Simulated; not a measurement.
# ZrN/AlN/Zr: conductance against the thickness of the layer, part 4 of 7

How fast does the current through ZrN/AlN/Zr fall with each added layer? The lower electrode is ZrN rock salt(111), the upper one Zr hcp(0001); the barrier is AlN wurtzite(0001) (whole bilayers). In the first transport cell, after relaxation, the nearest pair of electrode and barrier is Zr–N at 2.17 Å, along the normal, at the lower face and Zr–N at 2.87 Å, along the normal, at the upper one. All share a net of side 3.253 Å, which strains the lower electrode by +0.0 %, the upper one by +0.7 % and the barrier by +3.9 %, against typed lattice constants near PBE's. The first steps treat the bulk electrodes alone.

PBE DFT, plane waves, PAW files (the session's first sound run).

So far. Step 4 (Relaxing the interfaces): The largest force component on a free atom ends at 0.019 eV/Å. At one or more of this run's solves the program warned of density in the dipole ramp over its bound, where dipole, forces and levels can be off.

## 5. Transmission over a wide range of energy

This step: PBE DFT, plane waves, PAW files; ballistic transmission by layer matching between semi-infinite leads.

System of this step: ZrN/AlN/Zr. The cell holds 34 atoms: 19 Zr, 11 N and 4 Al. Cell: a = 3.253 Å, b = 3.253 Å, c = 70.438 Å, α = 90.0°, β = 90.0°, γ = 120.0°. Regions: left electrode, 15 atoms (8 Zr and 7 N); barrier, 8 atoms (4 N and 4 Al); right electrode, 11 atoms (11 Zr). Vacuum lies along c.

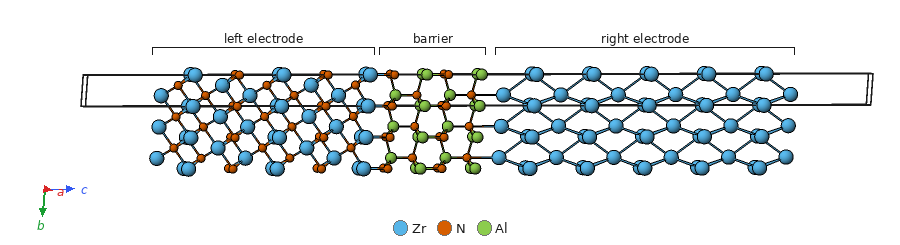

The cell of this step (zirconium blue, nitrogen orange, aluminium green). Bonds to atoms that aren't drawn are left out. 1×3×1 cells are drawn. Some periodic images of atoms are drawn too.

The relaxed core is set between ideal electrode layers (this cell holds 8 atomic planes between the electrodes; where that differs from the relaxed slab, whole periods were copied in or cut out without a new relaxation), which the solver continues as semi-infinite leads. A wide energy window on a coarse mesh (12×12) shows where the Fermi level lies against the barrier's bands; the projected density of states shows how far the metals' states reach in.

The input, input.yaml:

```yaml
crystal:
  lattice:
    - [3.253, 0.0, 0.0]
    - [-1.6265, 2.8171806385, 0.0]
    - [0.0, 0.0, 70.4379615103]
  atoms:
    - { symbol: Zr, position: [0.33333333, 0.66666667, 0.0993782309] }
    - { symbol: "N", position: [0.66666667, 0.33333333, 0.1181893095] }
    - { symbol: Zr, position: [0.0, 0.0, 0.1370003881] }
    - { symbol: "N", position: [0.33333333, 0.66666667, 0.1558114667] }
    - { symbol: Zr, position: [0.66666667, 0.33333333, 0.1746225453] }
    - { symbol: "N", position: [0.0, 0.0, 0.1934336238] }
    - { symbol: Zr, position: [0.33333333, 0.66666667, 0.2122447024] }
    - { symbol: "N", position: [0.66666667, 0.33333333, 0.231055781] }
    - { symbol: Zr, position: [0.0, 0.0, 0.2498668596] }
    - { symbol: "N", position: [0.33333333, 0.66666667, 0.2686779382] }
    - { symbol: Zr, position: [0.66666667, 0.33333333, 0.2874890168] }
    - { symbol: "N", position: [0.0, 0.0, 0.3063000954] }
    - { symbol: Zr, position: [0.33333333, 0.66666667, 0.325111174] }
    - { symbol: "N", position: [0.66666667, 0.33333333, 0.3439222526] }
    - { symbol: Zr, position: [0.0, 0.0, 0.359973405] }
    - { symbol: "N", position: [0.0, 0.0, 0.3908119665] }
    - { symbol: Al, position: [0.33333333, 0.66666667, 0.3976220523] }
    - { symbol: "N", position: [0.33333333, 0.66666667, 0.4249123086] }
    - { symbol: Al, position: [0.0, 0.0, 0.4322753586] }
    - { symbol: "N", position: [0.0, 0.0, 0.4596077151] }
    - { symbol: Al, position: [0.33333333, 0.66666667, 0.4670467985] }
    - { symbol: "N", position: [0.33333333, 0.66666667, 0.4943457397] }
    - { symbol: Al, position: [0.0, 0.0, 0.5020439526] }
    - { symbol: Zr, position: [0.33333333, 0.66666667, 0.535155873] }
    - { symbol: Zr, position: [0.0, 0.0, 0.5716445021] }
    - { symbol: Zr, position: [0.33333333, 0.66666667, 0.6081975318] }
    - { symbol: Zr, position: [0.0, 0.0, 0.6447505614] }
    - { symbol: Zr, position: [0.33333333, 0.66666667, 0.6813035911] }
    - { symbol: Zr, position: [0.0, 0.0, 0.7178566208] }
    - { symbol: Zr, position: [0.33333333, 0.66666667, 0.7544096505] }
    - { symbol: Zr, position: [0.0, 0.0, 0.7909626801] }
    - { symbol: Zr, position: [0.33333333, 0.66666667, 0.8275157098] }
    - { symbol: Zr, position: [0.0, 0.0, 0.8640687395] }
    - { symbol: Zr, position: [0.33333333, 0.66666667, 0.9006217691] }
kpoints:
  mp_grid: { grid: [12, 12, 1] }
scf:
  occupations: { method: fermi_dirac, width: 0.1 }
  max_iter: 150
hamiltonian:
  xc: pbe
output:
  transmission:
    kmesh: [12, 12]
    e_range: [-4, 2]
    de: 0.1
    leads: [[6, 8], [28, 30]]
  dos: { projected: true, e_range: [-6, 5], de: 0.05 }
  write_potential: true
  write_density: true
  volumetric_format: npy
  elf: true
```

Started as:

```
$ dft run input.yaml --threads 4 --pin off --max-ram 12288MiB --backend cpu --events-out ev --progress --plain --runs-dir out
```

Numbers of over 12 decimals in the logs are rounded to 6 here.

The program printed:

```text
[...]
Crystal: 34 atoms, lattice volume = 645.514 Å³
Basis set: ecut = 420 eV, 12859 PW (Γ)
Bands: 182, of which v1, the nominal top of the filled ones, is band 148 counted from 1 (147 counted from 0)
Symmetry: 6 space group operations
[...]
k-points: 19 of 144 (time reversal used)
[...]
SCF iter   1: F=—  HF=-85900.300925 eV  |F-HF|=—  |Δ(HF+E_count)|=         —  Δρ=1.38e-2  dr2=6.88e2  ethr=1.77e-3  ⟨swp⟩=7.7  Hψ=15040  notcnv=0
[...]
SCF iter  10: F=-85899.212584 eV  HF=-85899.212585 eV  |F-HF|=1.70e-8  |Δ(HF+E_count)|=   6.05e-9  Δρ=1.40e-6  dr2=2.45e-8  ethr=3.39e-11  ⟨swp⟩=18.6  Hψ=9986  notcnv=0
SCF 1 converged in 10 iterations: F = -85899.212584 eV  dr2 = 2.45e-8
[...]
transmission: 116 of 1159 steps passed
transmission: 232 of 1159 steps passed
[...]
transmission: 1159 of 1159 steps passed
WARN: The output density's exchange-correlation potential varies sharply where the density is thin. Do not read a vacuum level from v_tot or v_xc, or from such a field of the output density. On a cell that repeats whose density bears no net charge and no dipole along the vacuum's axis use v_es (v_loc + v_h of the components); under efield.dipole_correction with no amplitude use v_es + v_field, which holds any externa [...]
SCF converged after 10 iterations
Free energy (F): -85899.212584 eV
[...]
Internal energy: -85898.523692 eV  (E = F + TS)
E sigma→0 (E₀):  -85898.868138 eV
Entropy (-TS):   -0.688892 eV (-20.262 meV/atom)
Fermi energy:    11.206231 eV
[...]
--- Band table (eV; the first three rows and the last of 19) ---
  k-point 0: bands = [... 144 lower, 11.5583, 11.5742, 11.5742, 11.7140, 11.8066, 11.8519, 11.9022, 11.9022, ... 30 higher]
  k-point 1: bands = [... 144 lower, 11.4033, 11.4678, 11.6472, 11.6638, 11.6791, 11.7235, 11.7246, 11.7361, ... 30 higher]
  k-point 2: bands = [... 144 lower, 11.1658, 11.1947, 11.3570, 11.3720, 11.4371, 11.5262, 11.5682, 11.5952, ... 30 higher]
  k-point 18: bands = [... 144 lower, 10.9779, 11.1651, 11.1923, 11.2129, 11.2367, 11.2971, 11.3153, 11.3372, ... 30 higher]
--- Transmission ---
  basis      : 85 plane waves across, 61 finite elements along
  points     : 19, standing for a mesh of 12 x 12
  energies   : 61 from -4.000000 to 2.000000 eV about the Fermi level, 0.100000 eV apart; the leads are filled to 0.000000 eV, and channels, transmission and decay are at 0.000000 eV
  crystal 0  : Zr1N1, at the sites [6, 8], period 2.6500 Å, over 18.55 Å; its Hamiltonian steps by up to 27.7 meV: too much for a lead, lay more layers or, if its atoms are ordered, name the step of that order
    offset         : up to 0.0000 Å between an atom of the period and one for which it stands
    channels       : 1.375000e0 a spin
    conductance    : none, the energies end too early or step too widely for 300 K: set another output.transmission.e_range or a lower de, or, where they end at an eighth of basis.ecutwfc, a higher one
    slowest decay  : 0.3120 /Å at (0.3333, 0.3333)
  crystal 1  : Zr2, at the sites [28, 30], period 5.1494 Å, over 28.32 Å; its Hamiltonian steps by up to 23.2 meV
[...]
channels       : 7.777778e-1 a spin
[...]
slowest decay  : 0.0703 /Å at (0.1667, 0.1667)
  junction   : crystal 0 to crystal 1, 17.45 to 46.00 Å
    transmission   : 1.256599e-3 a spin
[...]
```

Run time: 2.5 min. Hardware: 4 threads of Intel Xeon Platinum 8375C at 2.90GHz (Ice Lake), shared host; peak memory 4 GiB.

Reading the cycles: dr2 is the Hartree energy of the density residual (eV), the measure of convergence; HF is the Harris–Foulkes estimate of the energy, which meets the free energy F at convergence.

This step gave:

```yaml
free_energy: -85899.2126 eV
fermi_energy: 11.21 eV
level_to_which_the_leads_are_filled: 0 eV from the Fermi level
transmission_at_the_fermi_level_a_spin_zone_mean: 0.001257
channels_of_the_lower_lead: 1.375
channels_of_the_upper_lead: 0.7778
potential_step_in_the_lower_lead: 27.7 meV
potential_step_in_the_upper_lead: 23.2 meV
```

One spin. Table of transmission, zone mean by energy, zero at the Fermi level:

```
energy (eV)  transmission, zone mean
    -4.0000                   0.0486
    -3.8000                   0.0390
    -3.7000                   0.0474
    -3.5000                   0.0226
    -3.4000                   0.0276
    -3.3000                   0.0114
    -3.0000                  0.00264
    -2.9000                  0.00790
    -2.8000                  0.00263
    -2.5000                   8.0e-4
    -2.3000                  0.00209
    -2.0000                   4.3e-4
    -1.8000                   4.2e-4
    -1.5000                   1.1e-4
    -1.3000                   9.3e-4
    -1.0000                   3.6e-4
    -0.8000                   2.8e-4
    -0.5000                   4.1e-4
    -0.3000                   1.1e-4
     0.0000                  0.00126
     0.1000                  0.00402
     0.2000                  0.00329
     0.5000                  0.00157
     0.7000                  0.00228
     1.0000                  0.00236
     1.2000                  0.00240
     1.5000                   2.8e-4
     1.7000                   6.9e-4
     2.0000                  0.00534
```

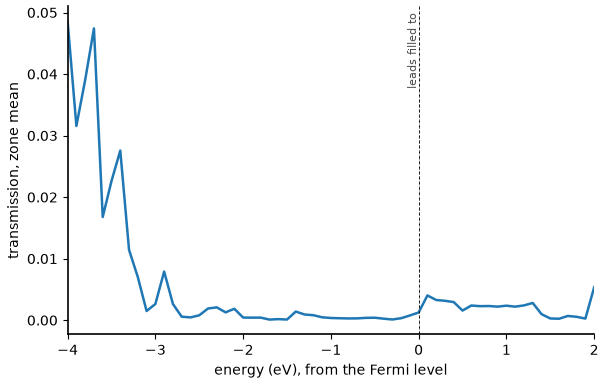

Transmission, zone mean against energy.

One spin. The open channels, zone mean by energy, zero at the Fermi level:

```
energy (eV)  lower lead  upper lead
     -4.000        1.40       0.257
     -3.500       0.812       0.382
     -3.000       0.167       0.424
     -2.500       0.188        1.04
     -2.000       0.396       0.826
     -1.500       0.646       0.743
     -1.000       0.812        1.40
     -0.500        1.10        1.06
      0.000        1.38       0.778
      0.500        1.54        1.31
      1.000        1.79        1.36
      1.500        1.88        1.16
      2.000        2.06        1.03
```

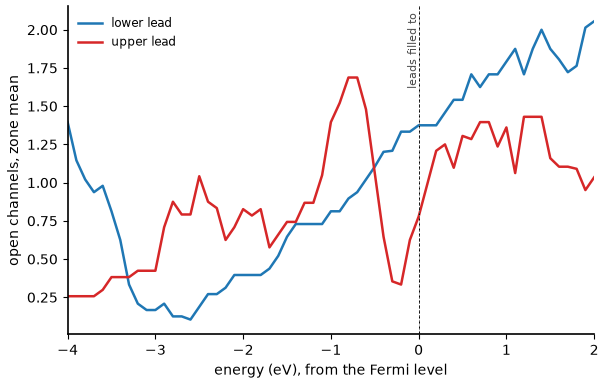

Open channels, zone mean, plotted against energy.

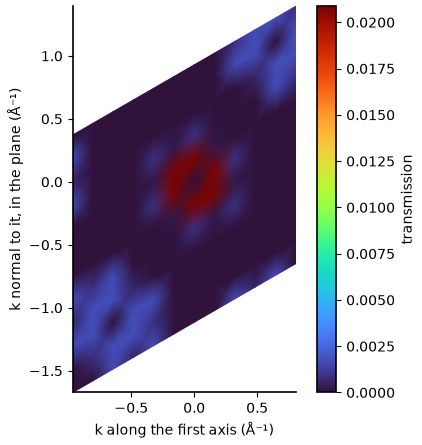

Transmission over k1 and k2. At 0.0000 eV from the Fermi level.

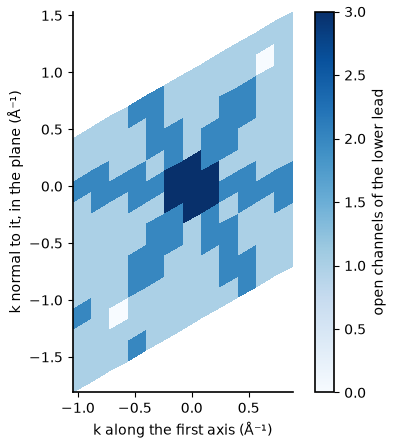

Open channels of the lower lead over k1 and k2. At 0.0000 eV from the Fermi level.

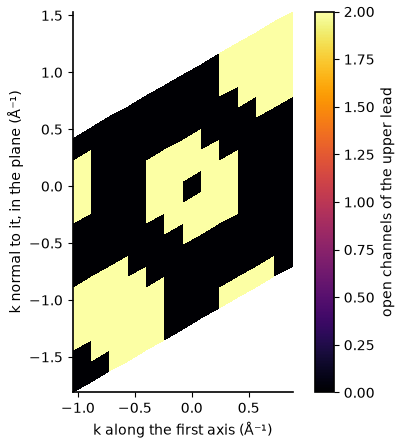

Open channels of the upper lead over k1 and k2. At 0.0000 eV from the Fermi level.

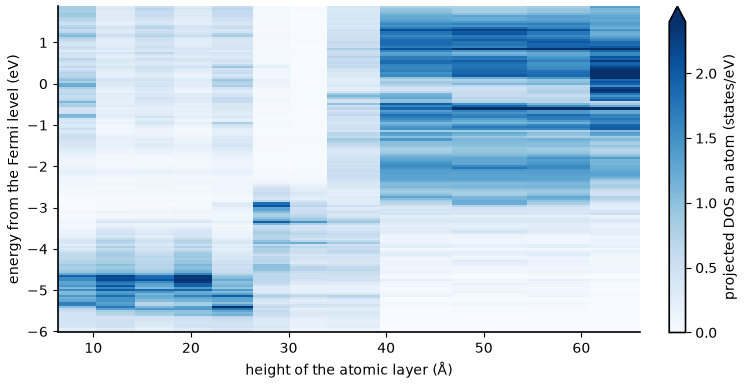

Projected DOS an atom over height of the atomic layer and energy from the Fermi level. Layers: Zr N Zr N Zr N Zr N Zr N Zr N Zr N Zr N Al N Al N Al N Al Zr Zr Zr Zr Zr Zr Zr Zr Zr Zr Zr; projections on atoms miss part of the total, and the computed bands can run out at the top of the range; a column is the mean of 3 neighbouring layers, the last of those left over.

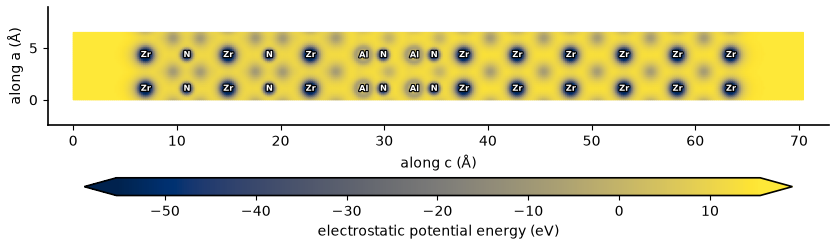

Electrostatic potential energy in the ca plane at fractional y = 0.667, with atoms of Zr and N and Al within 0.2 Å of it. With pseudopotentials it is smooth inside the atoms' cores, unlike the true potential.

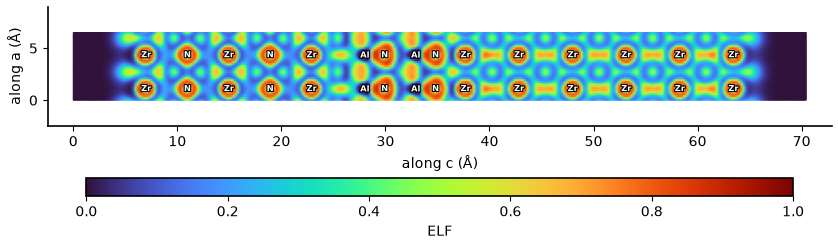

ELF in the ca plane at fractional y = 0.667, with atoms of Zr and N and Al within 0.2 Å of it. It is the smooth field of the valence electrons, not physical close to the nuclei.

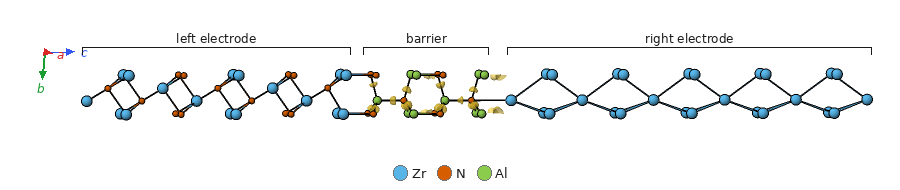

Surface of ELF = 0.85. Bonds to atoms that aren't drawn are left out.

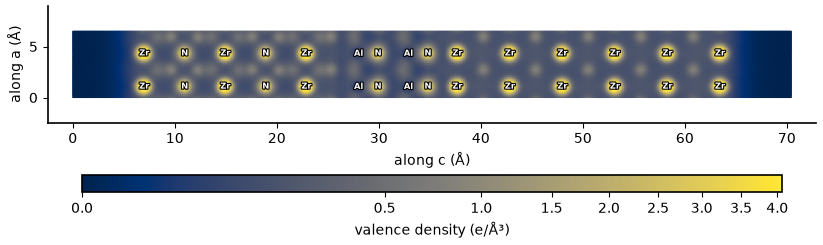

Valence density in the ca plane at fractional y = 0.667, with atoms of Zr and N and Al within 0.2 Å of it. It is the smooth field of the valence electrons, not physical close to the nuclei. The colour scale is stretched toward low values.

At the Fermi level the transmission is 0.0013, as a zone mean for one spin on this coarse mesh. At the Fermi level the layers of this cell's barrier hold from 0.0083 to 0.18 states an eV and atom. In the worse lead the potential repeats within 28 meV, which the program flags as too much for a lead, so G carries that doubt.

(Continued in part 5 of 7.)

[Logs are printed without paths, hosts, clocks, repeated set-up lines and the standing remarks that a program may print on its own settings, such as how far it seeks lower states.]

[Hosts, paths, dates, database ids (printed as entryN), source tags and the programs' standing remarks are cut or masked in the printed files.]
